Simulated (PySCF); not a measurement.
# One shape, several levels: C4H6O2 (methacrylic acid)

Aim: a comparison of 6 runs (B2PLYP/def2-SVP, B3LYP/def2-SVP, BHLYP/def2-SVP, CAM-B3LYP/def2-SVP, M06-L/def2-SVP, wB97M-V/def2-SVP) of C4H6O2 (methacrylic acid). The job is set up through a Python script.

Program for the calculation: PySCF 2.14.0.

## 1. Starting point

The species is C4H6O2 (12 atoms), meant as a singlet with charge 0. SMILES: `C=C(C)C(=O)O`. Geometry: relaxed at GFN2-xTB. This is one conformer, not always the lowest.

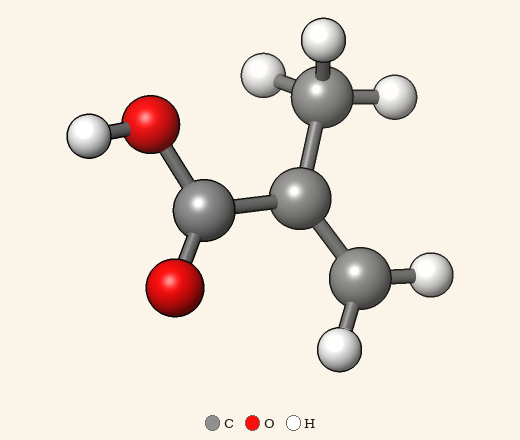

The structure, seen from a chosen angle (carbon grey, oxygen red, hydrogen white).

## 2. A single-point energy at B2PLYP/def2-SVP (run 1)

File run.py:

```python
from pyscf import gto, dft, mp

mol = gto.M(
    atom='''
C   -0.526110  -1.451520  -0.688140
C   -0.052500  -0.344590  -0.123660
C    1.223740  -0.269690   0.649450
C   -0.838050   0.907420  -0.263600
O   -1.874150   1.013120  -0.871390
O   -0.277200   1.950690   0.367890
H   -0.006630  -2.391980  -0.622930
H   -1.455010  -1.432790  -1.232470
H    1.029520   0.085800   1.660140
H    1.904510   0.438700   0.180210
H    1.698570  -1.245620   0.696710
H   -0.826690   2.740470   0.247770
''',
    basis='def2-svp',
    max_memory=1860,
    verbose=3,
)

calc0 = dft.RKS(mol, xc='0.53*HF + 0.47*B88, 0.73*LYP')
calc0.conv_tol = 1e-10
calc0.grids.level = 5
calc0.kernel()
if not calc0.converged:
    calc0 = calc0.newton().run(calc0.mo_coeff, calc0.mo_occ)

pt = mp.MP2(calc0, frozen=6).run()
etot = calc0.e_tot + 0.27 * pt.e_corr
print('PT2 part  %.8f' % (0.27 * pt.e_corr))
print('Final energy', etot)
```

Started as:

```
OMP_NUM_THREADS=1 python run.py
```

Log:

```text
converged SCF energy = -305.654094513919
E(RMP2) = -306.755113651679  E_corr = -1.10101913775954
E(SCS-RMP2) = -306.729556923212  E_corr = -1.07546240929326
PT2 part  -0.29727517
Final energy -305.9513696811143
```

It took 59 s on 1 thread of Intel Xeon at 2.70GHz, shared host; peak memory 0.62 GiB.

## 3. The energy at B3LYP/def2-SVP (run 2)

File run.py:

```python
from pyscf import gto, dft

mol = gto.Mole()
mol.atom = '''
C   -0.526110  -1.451520  -0.688140
C   -0.052500  -0.344590  -0.123660
C    1.223740  -0.269690   0.649450
C   -0.838050   0.907420  -0.263600
O   -1.874150   1.013120  -0.871390
O   -0.277200   1.950690   0.367890
H   -0.006630  -2.391980  -0.622930
H   -1.455010  -1.432790  -1.232470
H    1.029520   0.085800   1.660140
H    1.904510   0.438700   0.180210
H    1.698570  -1.245620   0.696710
H   -0.826690   2.740470   0.247770
'''
mol.spin = 0
mol.basis = 'def2-svp'
mol.max_memory = 1860
mol.verbose = 3
mol.build()

ks = dft.RKS(mol, xc='b3lyp')
ks.conv_tol = 1e-10
ks.grids.level = 5
ks.kernel()
if not ks.converged:
    ks = ks.newton().run(ks.mo_coeff, ks.mo_occ)

e_tot = ks.e_tot
print('E(%s) = %.9f' % ('B3LYP', e_tot))
```

Started as:

```
OMP_NUM_THREADS=1 python run.py
```

Log:

```text
converged SCF energy = -306.25836521941
E(B3LYP) = -306.258365219
```

It took 53 s on 1 thread of Intel Xeon at 2.70GHz, shared host; peak memory 0.62 GiB.

## 4. The energy at BHLYP/def2-SVP (run 3)

File input.py:

```python
# C=C(C)C(=O)O
from pyscf import gto, dft

mol = gto.M(
    atom=[
    ('C', (-0.526110, -1.451520, -0.688140)),
    ('C', (-0.052500, -0.344590, -0.123660)),
    ('C', (1.223740, -0.269690, 0.649450)),
    ('C', (-0.838050, 0.907420, -0.263600)),
    ('O', (-1.874150, 1.013120, -0.871390)),
    ('O', (-0.277200, 1.950690, 0.367890)),
    ('H', (-0.006630, -2.391980, -0.622930)),
    ('H', (-1.455010, -1.432790, -1.232470)),
    ('H', (1.029520, 0.085800, 1.660140)),
    ('H', (1.904510, 0.438700, 0.180210)),
    ('H', (1.698570, -1.245620, 0.696710)),
    ('H', (-0.826690, 2.740470, 0.247770)),
],
    basis='def2-svp',
    max_memory=1860,
    verbose=4,
)

ks = dft.RKS(mol, xc='bhandhlyp')
ks.conv_tol = 1e-10
ks.grids.level = 5
ks.kernel()
if not ks.converged:
    ks = ks.newton().run(ks.mo_coeff, ks.mo_occ)

e_tot = ks.e_tot
print('Final energy', e_tot)
```

Started as:

```
OMP_NUM_THREADS=1 python input.py
```

Log:

```text
PySCF version 2.14.0

[... 84 lines left out ...]
converged SCF energy = -306.081552842369
Final energy -306.0815528423691
```

Wall time 57 s (1 thread of Intel Xeon at 2.70GHz, shared host); peak memory 0.62 GiB.

Runs 4 to 5 aren't shown in full; the table further down has their settings and results.

## 5. A single-point energy at wB97M-V/def2-SVP (run 6)

File geometry.xyz:

```xyz
12

C     -0.526110    -1.451520    -0.688140
C     -0.052500    -0.344590    -0.123660
C      1.223740    -0.269690     0.649450
C     -0.838050     0.907420    -0.263600
O     -1.874150     1.013120    -0.871390
O     -0.277200     1.950690     0.367890
H     -0.006630    -2.391980    -0.622930
H     -1.455010    -1.432790    -1.232470
H      1.029520     0.085800     1.660140
H      1.904510     0.438700     0.180210
H      1.698570    -1.245620     0.696710
H     -0.826690     2.740470     0.247770
```

File input.py:

```python
from pyscf import gto, dft

system = gto.M(
    atom='geometry.xyz',
    max_memory=1860,
    verbose=3,
    basis='def2-svp',
)

calc0 = dft.RKS(system, xc='wb97m-v')
calc0.grids.level = 5
calc0.nlcgrids.level = 1
calc0.conv_tol = 1e-10
calc0.kernel()
if not calc0.converged:
    calc0 = calc0.newton().run(calc0.mo_coeff, calc0.mo_occ)

etot = calc0.e_tot
print('E(%s) = %.9f' % ('WB97M-V', etot))
```

Started as:

```
OMP_NUM_THREADS=1 python input.py
```

Log:

```text
converged SCF energy = -306.137238096841
E(WB97M-V) = -306.137238097
```

It took 4.4 min on 1 thread of Intel Xeon at 2.70GHz, shared host; peak memory 0.68 GiB.

## 6. All runs side by side

| run | level | frozen core orbitals | nlc grid | energy (Eh) | dipole moment (D) | HOMO energy (eV) | LUMO energy (eV) | wall time |
| --- | --- | --- | --- | --- | --- | --- | --- | --- |
| 1 | B2PLYP/def2-SVP | 6 | – | -305.951370 | 1.79 | -8.67 | 0.39 | 59 s |
| 2 | B3LYP/def2-SVP | – | – | -306.258365 | 1.73 | -7.48 | -1.26 | 53 s |
| 3 | BHLYP/def2-SVP | – | – | -306.081553 | 1.79 | -8.76 | 0.04 | 57 s |
| 4 | CAM-B3LYP/def2-SVP | – | – | -306.117264 | 1.72 | -9.03 | 0.15 | 82 s |
| 5 | M06-L/def2-SVP | – | – | -306.221266 | 1.80 | -6.55 | -1.88 | 95 s |
| 6 | wB97M-V/def2-SVP | – | 1 | -306.137238 | 1.70 | -9.97 | 1.16 | 4.4 min |

## 7. Results

| quantity | value |
| --- | --- |
| run 6: total energy | -306.13724 Eh |
| run 6: dipole moment | 1.70 D |
| run 6: HOMO energy | -9.97 eV |
| run 6: LUMO energy | 1.16 eV |
| run 6: HOMO–LUMO gap | 11.13 eV |

The dipole moment (its size) runs from 1.70 D (wB97M-V/def2-SVP) to 1.80 D (M06-L/def2-SVP). The HOMO–LUMO gap runs from 4.67 eV (M06-L/def2-SVP) to 11.13 eV (wB97M-V/def2-SVP). Totals of different functionals can't be ranked against each other. All runs together took 10 min, the longest 4.4 min.
